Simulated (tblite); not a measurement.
# Run report: CH₉B₄N₃, geometry relaxation (part 1 of 2)

CH₉B₄N₃, computed with GFN2-xTB geometry optimisation, gas phase (tblite 0.8.0).

It belongs to a series of runs on one base structure; here: constitutional isomer.

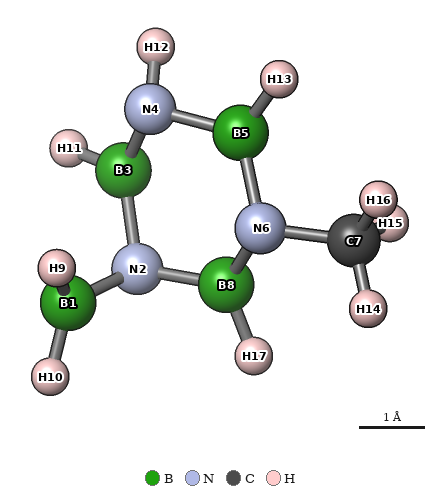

Figure 1. The starting structure (ball-and-stick view, seen at a tilt; atoms are numbered from 1 in the order of the input). Bond lengths as drawn: B–H 1.17 to 1.19 Å, B–N 1.52 to 1.55 Å, C–H 1.11 to 1.13 Å, C–N 1.46 Å and H–N 1.06 Å.

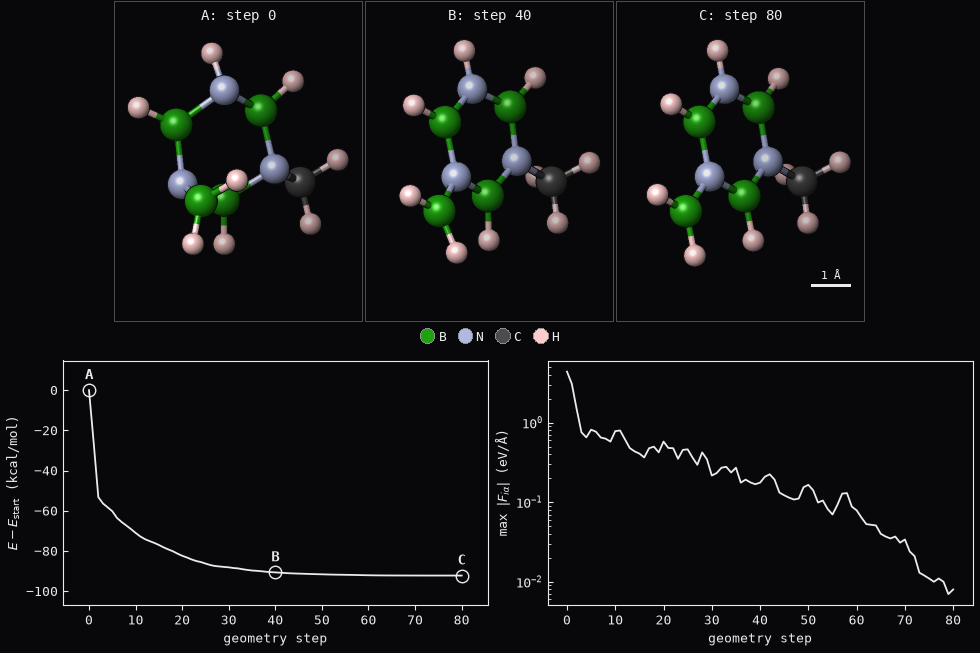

Figure 2. Frames of the relaxation (ball-and-stick view, seen at a tilt) above the curves, on which the letters mark them (steps are counted from 0).

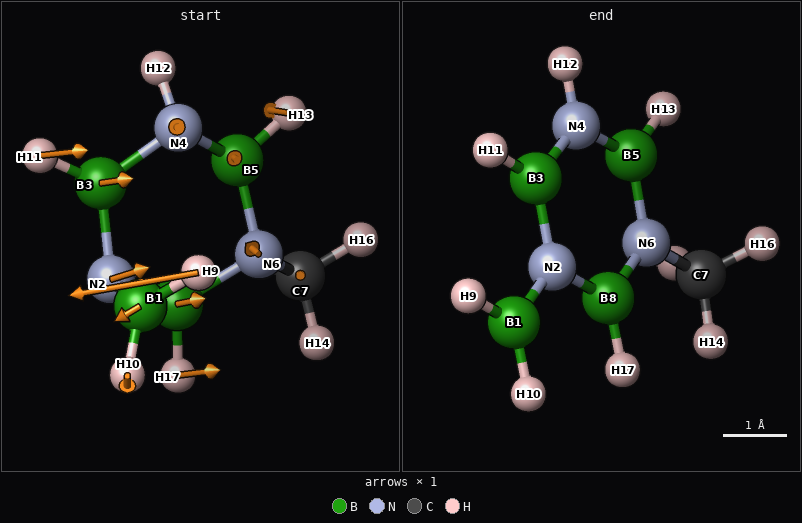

Figure 3. Before (left) and after (right) the relaxation, at one scale (ball-and-stick view, seen at a tilt). The orange arrows give the displacements, at true length. Over 80 geometry steps the energy falls by 92.2 kcal/mol. The largest force component goes from 4.4 to 0.008 eV/Å. The largest move after the best rigid fit is that of H9, 2.15 Å. Largest moves by element: H 2.15 Å, N 0.78 Å, B 0.72 Å, C 0.16 Å. Among the contacts that change: N6–B8 1.540 → 1.414 Å, B5–N6 1.546 → 1.423 Å, B3–N4 1.524 → 1.411 Å, B1–N2 1.530 → 1.418 Å. Among the angles that change: B3–N4–B5 109.4° → 123.6°, B1–N2–B3 108.2° → 120.6°, B5–N4–H12 106.0° → 118.1°. (Atoms are counted from 1 in the order of the input.)

These pictures come from the run below.

The input:
```
{"job": {"kind": "relax", "xc": "GFN2-xTB", "basis": "xTB"}, "charge": 0, "multiplicity": 1}
B      2.092800     1.281100    -0.732800
N      1.374100    -0.006100    -1.143000
B      1.664300    -1.086000    -0.070100
N      0.951800    -1.013700     1.275600
B     -0.534300    -0.762500     1.047700
N     -0.959300     0.374600     0.090900
C     -2.384700     0.261900    -0.221100
B     -0.123200     0.256000    -1.196800
H      1.956600     1.713900     0.363700
H      2.347500     2.067300    -1.569600
H      2.700200    -1.629900    -0.119400
H      1.022800    -1.977600     1.706800
H     -1.268800    -1.021300     1.943900
H     -2.696100     1.084400    -0.894900
H     -2.631900    -0.707400    -0.699700
H     -2.992400     0.362100     0.723200
H     -0.526300     0.815300    -2.161400
```

The first line tells a small driver script what to run in tblite; the rest is the geometry in Å.

Command:
```bash
OMP_NUM_THREADS=1 python <driver script> task.json out
```

The program's output:
```
step      E/eV     max force
  0    -557.98546    4.913
  1    -559.11248    3.506
  2    -560.29294    1.551
  3    -560.42939    0.772
  4    -560.51264    0.737
  5    -560.59647    0.880
  6    -560.74072    0.837
  7    -560.82883    0.777
  8    -560.90414    0.801
  9    -560.98132    0.749
 10    -561.06409    0.824
 11    -561.13983    0.836
 12    -561.19851    0.708
 13    -561.24049    0.544
 14    -561.27923    0.512
 15    -561.32404    0.541
 16    -561.37572    0.479
 17    -561.41919    0.478
 18    -561.45987    0.501
 19    -561.51158    0.448
 20    -561.55725    0.656
 21    -561.59400    0.575
 22    -561.63520    0.532
 23    -561.67008    0.489
 24    -561.69246    0.589
 25    -561.72537    0.587
 26    -561.75603    0.406
 27    -561.77790    0.341
 28    -561.78825    0.426
 29    -561.79827    0.349
 30    -561.80648    0.218
 31    -561.82152    0.261
 32    -561.82990    0.304
 33    -561.84807    0.293
 34    -561.86295    0.318
 35    -561.87526    0.281
 36    -561.88212    0.238
 37    -561.89099    0.257
 38    -561.90177    0.203
 39    -561.91024    0.195
 40    -561.91580    0.198
 41    -561.92229    0.212
 42    -561.92866    0.230
 43    -561.93463    0.195
 44    -561.93865    0.144
 45    -561.94203    0.124
 46    -561.94523    0.124
 47    -561.94873    0.118
 48    -561.95196    0.130
 49    -561.95474    0.160
 50    -561.95739    0.171
 51    -561.96027    0.154
 52    -561.96290    0.101
 53    -561.96487    0.119
 54    -561.96650    0.110
 55    -561.96810    0.083
 56    -561.96964    0.092
 57    -561.97139    0.131
 58    -561.97356    0.135
 59    -561.97590    0.107
 60    -561.97790    0.091
 61    -561.97941    0.075
 62    -561.98043    0.068
 63    -561.98121    0.061
 64    -561.98182    0.061
 65    -561.98223    0.049
 66    -561.98256    0.045
 67    -561.98289    0.039
 68    -561.98321    0.043
 69    -561.98345    0.037
 70    -561.98363    0.039
 71    -561.98380    0.027
 72    -561.98393    0.021
 73    -561.98401    0.015
 74    -561.98404    0.013
 75    -561.98407    0.012
 76    -561.98410    0.013
 77    -561.98413    0.014
 78    -561.98416    0.012
 79    -561.98418    0.010
 80    -561.98420    0.009
```

Trajectory as extended XYZ (Å, eV, eV/Å), 28 of the 81 frames kept, from step=0 to step=80:
```
17
Properties=species:S:1:pos:R:3:forces:R:3 step=0 energy=-557.98546
B     2.0928    1.2811   -0.7328   -1.8910  -0.6690  -0.8630
N     1.3741   -0.0061   -1.1430   -0.6380  -0.0180   2.7400
B     1.6643   -1.0860   -0.0701   -0.2210   2.5100   1.2410
N     0.9518   -1.0137    1.2756   -2.0160  -2.7770  -3.3180
B    -0.5343   -0.7625    1.0477    1.5570   3.0280   0.6800
N    -0.9593    0.3746    0.0909    1.5860  -4.3670  -1.5980
C    -2.3847    0.2619   -0.2211   -0.9150   0.6780   0.6150
B    -0.1232    0.2560   -1.1968    0.9970   1.8870   1.5120
H     1.9566    1.7139    0.3637    0.6060  -0.5370  -0.0780
H     2.3475    2.0673   -1.5696    0.1720  -0.3080  -0.1070
H     2.7002   -1.6299   -0.1194   -0.2030  -0.3380  -0.1600
H     1.0228   -1.9776    1.7068    0.2630   1.7400   0.0380
H    -1.2688   -1.0213    1.9439    0.0770  -0.3340  -0.5520
H    -2.6961    1.0844   -0.8949    0.1970  -0.4160   0.2630
H    -2.6319   -0.7074   -0.6997   -0.0340   0.5230   0.2360
H    -2.9924    0.3621    0.7232    0.5330  -0.1520  -0.8110
H    -0.5263    0.8153   -2.1614   -0.0680  -0.4490   0.1620
17
Properties=species:S:1:pos:R:3:forces:R:3 step=3 energy=-560.42939
B     1.9837    1.2688   -0.7752   -0.0740   0.7550   0.1420
N     1.3341    0.0122   -0.9880    0.1020   0.4400   0.0800
B     1.6932   -0.9724   -0.0048    0.1460  -0.3230   0.1990
N     0.8313   -1.1589    1.0872   -0.2500  -0.1550  -0.4840
B    -0.4768   -0.6166    1.1086   -0.4410  -0.3370  -0.0320
N    -0.9254    0.1395   -0.0142   -0.4430  -0.0820  -0.1810
C    -2.3786    0.2655   -0.2104    0.1490  -0.3030  -0.1920
B    -0.0681    0.3678   -1.1282   -0.1620   0.0400  -0.0690
H     2.0051    1.6740    0.3509    0.5600  -0.2030  -0.1180
H     2.3499    2.0390   -1.5814   -0.2330  -0.2100  -0.3470
H     2.6679   -1.6322   -0.1261   -0.0490   0.2440   0.0290
H     1.0394   -1.8962    1.7224    0.1590  -0.2780   0.6170
H    -1.2509   -1.0263    1.9026    0.1120   0.3530   0.0840
H    -2.6776    1.0717   -0.8819    0.3790   0.0790   0.0620
H    -2.6474   -0.6717   -0.6843   -0.5860  -0.1900  -0.1710
H    -2.9656    0.3585    0.7037    0.3930   0.0340   0.1510
H    -0.5214    0.7893   -2.1377    0.2370   0.1360   0.2300
17
Properties=species:S:1:pos:R:3:forces:R:3 step=6 energy=-560.74072
B     1.9465    1.3649   -0.7691    0.2470  -0.4780  -0.1440
N     1.3408    0.0822   -0.9251   -0.0880  -0.2320   0.3900
B     1.7011   -0.9715    0.0135   -0.7680   0.2510  -0.0920
N     0.7648   -1.2663    1.0294    0.2710   0.0480   0.3210
B    -0.5161   -0.6445    1.0884    0.3100  -0.6880  -0.3630
N    -0.9650    0.0651   -0.0586    0.5480  -0.2670   0.0000
C    -2.3805    0.2206   -0.2403   -0.5810   0.1480   0.0960
B    -0.0676    0.3859   -1.1126    0.1530  -0.3570   0.1420
H     2.1202    1.6451    0.3455    0.5770   0.4430   0.3180
H     2.3094    2.0130   -1.6547   -0.2830   0.3750  -0.3490
H     2.6705   -1.5989   -0.1226    0.3260   0.0890   0.0480
H     1.0544   -1.8795    1.7893   -0.2390   0.1250  -0.3160
H    -1.2433   -0.9705    1.9262   -0.3000   0.1880   0.4480
H    -2.6105    1.0805   -0.8708    0.0120  -0.0710  -0.0830
H    -2.7550   -0.6926   -0.7101   -0.3160   0.1160  -0.0410
H    -2.8920    0.3612    0.7207    0.1080  -0.0920  -0.1660
H    -0.4848    0.8174   -2.1063    0.0230   0.4010  -0.2090
17
Properties=species:S:1:pos:R:3:forces:R:3 step=9 energy=-560.98132
B     1.9656    1.4024   -0.7687    0.5550  -0.3430  -0.0400
N     1.3374    0.1261   -0.8450   -0.1200   0.0580  -0.0220
B     1.6585   -0.9722    0.0173    0.5600  -0.1950   0.2110
N     0.7408   -1.3345    1.0256   -0.0290   0.2300  -0.0390
B    -0.5470   -0.7593    1.0472   -0.3570   0.0610   0.3770
N    -0.9746   -0.0224   -0.0943   -0.4070  -0.5740  -0.2580
C    -2.4136    0.1912   -0.2631    0.5410  -0.0200  -0.0150
B    -0.0621    0.3617   -1.1067   -0.1390   0.0640  -0.1760
H     2.2883    1.6728    0.3516    0.3280   0.3020  -0.5770
H     2.2297    2.0276   -1.7435   -0.4320   0.0460   0.4260
H     2.6947   -1.5456   -0.1094   -0.2170   0.2770   0.1310
H     1.0437   -1.8721    1.8188    0.0200  -0.3090  -0.0630
H    -1.2598   -0.8954    1.9863    0.1170  -0.0190  -0.2280
H    -2.5560    1.0802   -0.8727   -0.2530  -0.0750  -0.1060
H    -2.8822   -0.6908   -0.7342    0.0900   0.4060   0.1570
H    -2.8267    0.3542    0.7255   -0.3650  -0.0200   0.0320
H    -0.4438    0.8882   -2.0916    0.1080   0.1120   0.1920
17
Properties=species:S:1:pos:R:3:forces:R:3 step=12 energy=-561.19851
B     2.0535    1.3668   -0.7831   -0.0820   0.3010  -0.0350
N     1.3209    0.1504   -0.7806    0.1890   0.1180  -0.2000
B     1.6622   -0.9698    0.0499    0.0000   0.2290   0.2490
N     0.7266   -1.3538    1.0306   -0.0600  -0.0840   0.1200
B    -0.5882   -0.8333    1.0445    0.0190   0.3820  -0.2140
N    -1.0018   -0.1657   -0.1513   -0.1370   0.2290  -0.0230
C    -2.4051    0.1800   -0.2719   -0.2250  -0.0470  -0.0560
B    -0.0695    0.3386   -1.1082   -0.0590  -0.1210   0.1760
H     2.4638    1.7421    0.2817    0.2830  -0.2020  -0.6170
H     2.1123    2.0546   -1.7499   -0.1470  -0.1370   0.3310
H     2.7040   -1.4790   -0.0799    0.1800  -0.0610   0.1700
H     1.0311   -1.9032    1.8144    0.0520  -0.2890   0.0230
H    -1.2690   -0.8512    2.0091    0.0370  -0.2180  -0.2220
H    -2.5528    1.0660   -0.8886    0.0580   0.0370   0.0620
H    -2.9630   -0.6358   -0.7324   -0.0700  -0.1420  -0.0800
H    -2.8275    0.3450    0.7192   -0.0620   0.1090  -0.0370
H    -0.4045    0.9602   -2.0607    0.0240  -0.1030   0.3540
17
Properties=species:S:1:pos:R:3:forces:R:3 step=15 energy=-561.32404
B     2.0874    1.3795   -0.8003   -0.3780  -0.1710  -0.0810
N     1.3282    0.1835   -0.7427   -0.0870  -0.2430   0.3000
B     1.6723   -0.9350    0.1079    0.0060   0.0450   0.0160
N     0.7058   -1.3874    1.0400    0.2160   0.2260  -0.0920
B    -0.6107   -0.8432    1.0211    0.2670  -0.2110   0.0290
N    -1.0415   -0.2391   -0.1964    0.2160   0.3890   0.3070
C    -2.4321    0.1621   -0.2902   -0.1700   0.0610  -0.0260
B    -0.0715    0.3125   -1.0840    0.1780   0.0740   0.0830
H     2.6505    1.7582    0.1523    0.4080  -0.2070   0.0050
H     2.0028    2.0633   -1.7290   -0.1000   0.3120  -0.3270
H     2.7294   -1.4336   -0.0287   -0.0140   0.0340   0.2780
H     1.0245   -1.9584    1.8135   -0.2100  -0.0020  -0.1950
H    -1.2713   -0.8469    1.9918   -0.1390  -0.1860  -0.1060
H    -2.5365    1.0630   -0.8913   -0.0150   0.0450  -0.0320
H    -3.0409   -0.6189   -0.7449   -0.0220  -0.1490  -0.0760
H    -2.8302    0.3540    0.7095   -0.0140   0.0230  -0.1050
H    -0.3733    0.9986   -1.9858   -0.1430  -0.0390   0.0230
17
Properties=species:S:1:pos:R:3:forces:R:3 step=18 energy=-561.45987
B     2.0824    1.3741   -0.8308    0.1930   0.1680  -0.1090
N     1.3353    0.1827   -0.6962   -0.0170   0.2480   0.0790
B     1.7054   -0.8940    0.1789    0.2490  -0.2040  -0.1480
N     0.7258   -1.3663    1.0621   -0.1020  -0.0980  -0.0290
B    -0.5998   -0.8541    1.0027   -0.2670  -0.2010   0.3020
N    -1.0608   -0.2204   -0.1820    0.0370  -0.0410   0.1600
C    -2.4743    0.1583   -0.3102    0.4980   0.0020   0.0530
B    -0.0600    0.2952   -1.0440   -0.1140   0.4230   0.0500
H     2.8883    1.7251   -0.0354   -0.0230  -0.4360  -0.1320
H     1.8689    2.1138   -1.7102   -0.1810   0.0620  -0.1070
H     2.7621   -1.3900    0.0819    0.1380   0.0590   0.2140
H     0.9853   -2.0411    1.7702   -0.1470   0.1690  -0.0490
H    -1.2953   -0.9050    1.9373   -0.2170  -0.2530   0.1770
H    -2.5402    1.0677   -0.9019   -0.1230  -0.0290  -0.1550
H    -3.0935   -0.6261   -0.7666    0.3170   0.0890   0.0470
H    -2.8651    0.3730    0.6822   -0.1250  -0.0550   0.0420
H    -0.3714    1.0192   -1.8948   -0.1170   0.0970  -0.3960
17
Properties=species:S:1:pos:R:3:forces:R:3 step=21 energy=-561.59400
B     2.0744    1.3769   -0.8763    0.2430   0.0250  -0.2760
N     1.3398    0.1903   -0.6804    0.0470   0.2840  -0.2900
B     1.7534   -0.8873    0.1933   -0.4800   0.3160  -0.0100
N     0.7472   -1.3217    1.0698   -0.4210  -0.3310   0.0170
B    -0.5972   -0.8584    1.0436   -0.2500   0.1950  -0.2310
N    -1.0314   -0.1234   -0.0961   -0.1580  -0.0640  -0.1100
C    -2.4409    0.1818   -0.3000   -0.3580   0.1340   0.1260
B    -0.0613    0.3690   -0.9996   -0.0290   0.0390   0.0160
H     2.9755    1.5921   -0.1699    0.3130   0.0000   0.0440
H     1.7922    2.1698   -1.7037   -0.1040  -0.1580   0.1530
H     2.8114   -1.3828    0.2006    0.1140   0.1580  -0.0650
H     0.9275   -2.0689    1.7133    0.2420  -0.0980   0.3230
H    -1.3578   -1.0429    1.9106   -0.0010  -0.2550   0.1640
H    -2.5821    1.0658   -0.9325    0.2100  -0.1550   0.0930
H    -3.0046   -0.6379   -0.7695    0.3580  -0.0260   0.0400
H    -2.9313    0.3806    0.6579    0.1050  -0.0090  -0.0120
H    -0.4217    1.0089   -1.9180    0.1670  -0.0540   0.0160
17
Properties=species:S:1:pos:R:3:forces:R:3 step=24 energy=-561.69246
B     2.1251    1.3916   -0.9133    0.0520  -0.2260   0.0370
N     1.3444    0.2406   -0.6566   -0.0700  -0.1130   0.1830
B     1.7357   -0.8525    0.2261   -0.1360   0.0390   0.0150
N     0.7093   -1.3610    1.0615    0.0100  -0.0300  -0.0800
B    -0.6341   -0.8758    1.0364    0.0170  -0.2650  -0.0120
N    -1.0521   -0.1475   -0.1095    0.1030   0.1850   0.1460
C    -2.4563    0.1835   -0.3007    0.0280  -0.0230  -0.0150
B    -0.0661    0.3912   -0.9703    0.0710  -0.0160  -0.0410
H     3.1137    1.5524   -0.2887   -0.0600   0.0060  -0.2670
H     1.7063    2.1764   -1.6852    0.2400   0.0120   0.1440
H     2.8336   -1.3268    0.2603   -0.4540   0.3720  -0.0460
H     0.9224   -2.0973    1.7233    0.0570   0.2230  -0.0340
H    -1.3825   -1.0972    1.9162    0.0260  -0.1150  -0.0520
H    -2.5654    1.0537   -0.9407    0.0540   0.1310  -0.0350
H    -2.9969   -0.6338   -0.7745    0.0190  -0.2290  -0.0580
H    -2.9388    0.3846    0.6522    0.0020   0.0390   0.1280
H    -0.4051    1.0298   -1.8934    0.0430   0.0090  -0.0120
17
Properties=species:S:1:pos:R:3:forces:R:3 step=27 energy=-561.77790
B     2.1686    1.3618   -0.9626   -0.2050  -0.0950   0.0890
N     1.3403    0.2678   -0.6327   -0.2080  -0.0090   0.0840
B     1.6998   -0.8044    0.2599    0.0890  -0.1150   0.0280
N     0.6775   -1.3773    1.0497    0.0050   0.0910   0.0570
B    -0.6633   -0.9079    1.0375   -0.0760  -0.1360   0.0310
N    -1.0472   -0.0788   -0.0571   -0.0780  -0.1010   0.1350
C    -2.4625    0.1976   -0.2925    0.2560  -0.1000  -0.0330
B    -0.0650    0.4330   -0.9362   -0.1750  -0.0090   0.0460
H     3.2230    1.4683   -0.4745    0.1560  -0.0370  -0.0940
H     1.6743    2.1939   -1.6210    0.2950   0.1350  -0.1040
H     2.7950   -1.2214    0.3347    0.0260   0.1240  -0.0040
H     0.9213   -2.0983    1.7138    0.0240   0.0910  -0.0130
H    -1.4147   -1.2325    1.8919    0.0380   0.0420  -0.2420
H    -2.5599    1.0578   -0.9555   -0.0890  -0.0430   0.0810
H    -2.9171   -0.6734   -0.7802   -0.0950   0.1510   0.1240
H    -2.9734    0.3975    0.6538    0.0260  -0.0560  -0.1700
H    -0.4037    1.0283   -1.8862    0.0110   0.0670  -0.0150
17
Properties=species:S:1:pos:R:3:forces:R:3 step=30 energy=-561.80648
B     2.1661    1.3497   -0.9659    0.1250   0.0500   0.0800
N     1.3240    0.2744   -0.6144   -0.0300   0.0940  -0.0520
B     1.6928   -0.7972    0.2712   -0.0600   0.0550  -0.0090
N     0.6700   -1.3772    1.0500    0.1020   0.0330   0.0560
B    -0.6721   -0.9283    1.0354    0.0160   0.0280  -0.0680
N    -1.0491   -0.0751   -0.0372    0.0060  -0.0520  -0.1790
C    -2.4508    0.1941   -0.2926   -0.1570   0.0190   0.0250
B    -0.0771    0.4416   -0.9225   -0.0730   0.0100   0.0480
H     3.2572    1.4442   -0.5344   -0.0880  -0.1390  -0.0950
H     1.6964    2.2063   -1.6126    0.1860   0.0630  -0.0910
H     2.7886   -1.1825    0.3528    0.2160   0.0070   0.0270
H     0.9238   -2.0900    1.7121    0.0430  -0.0800   0.1230
H    -1.4224   -1.2613    1.8679   -0.1520  -0.0740  -0.0090
H    -2.5630    1.0556   -0.9519    0.0030  -0.0570   0.0340
H    -2.9125   -0.6733   -0.7736   -0.0760   0.0460   0.0260
H    -2.9772    0.3959    0.6408   -0.0300  -0.0300   0.0050
H    -0.4015    1.0351   -1.8820   -0.0320   0.0260   0.0770
17
Properties=species:S:1:pos:R:3:forces:R:3 step=33 energy=-561.84807
B     2.1885    1.3496   -0.9753    0.0960  -0.0720  -0.2140
N     1.3013    0.3189   -0.5803    0.2610   0.0240   0.0760
B     1.6845   -0.7601    0.2999    0.2080   0.0420   0.1380
N     0.6672   -1.3817    1.0649    0.0790   0.0850   0.0300
B    -0.6907   -0.9630    1.0215    0.0280  -0.1270   0.0800
N    -1.0658   -0.0807   -0.0283   -0.0050  -0.1010  -0.0020
C    -2.4645    0.1887   -0.2896   -0.0580  -0.0520   0.0170
B    -0.0998    0.4762   -0.8851    0.2000   0.0000  -0.0280
H     3.3324    1.3420   -0.6993   -0.1470  -0.1390   0.0900
H     1.7618    2.2417   -1.6111    0.0540  -0.0260   0.0350
H     2.8168   -1.0923    0.4128   -0.2780   0.0900  -0.0240
H     0.9323   -2.0946    1.7327   -0.0450   0.1160  -0.0970
H    -1.4753   -1.3523    1.8108    0.0530  -0.0050  -0.1210
H    -2.5648    1.0454   -0.9462   -0.0470   0.0940  -0.1130
H    -2.9222   -0.6757   -0.7644   -0.1650  -0.1210  -0.1120
H    -3.0002    0.3917    0.6294   -0.1090   0.0300   0.2580
H    -0.4085    1.0584   -1.8493   -0.1250   0.1620  -0.0120
```

The GFN2-xTB geometry optimisation behind this (17 atoms in its input) took 0.78 s on one thread of Arm Neoverse N1, with a peak memory of 0.18 GiB. The host was shared with other jobs.
